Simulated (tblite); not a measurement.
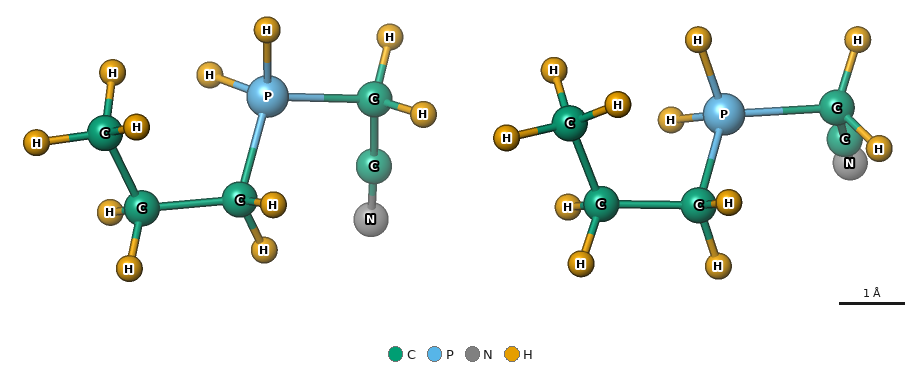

Two geometries of C₅H₁₁NP (charge +1), drawn at one scale. One is the start of a relaxation, the other its converged end. A ball-and-stick model, seen from a free direction.

Level of theory: GFN2-xTB geometry optimisation, gas phase in tblite 0.8.0. 

Question: Which one is relaxed?

Answer: The left one is the relaxed one. The largest move after the best rigid fit is that of the N atom, 1.09 Å. By element the largest moves are N 1.09 Å, H 0.79 Å, C 0.51 Å, P 0.34 Å. Among the contacts that change: H–P 1.430 → 1.376 Å, C–N 1.182 → 1.139 Å, C–H 1.128 → 1.086 Å, C–C 1.473 → 1.451 Å. Bond angles that change, for instance: C–P–H 106.9° → 113.3°, P–C–H 113.4° → 107.7°, C–C–P 106.9° → 111.5°. Groups turn about C–P by about 40°, C–C by about 25°. After 115 geometry steps the energy has fallen by 0.513 eV.
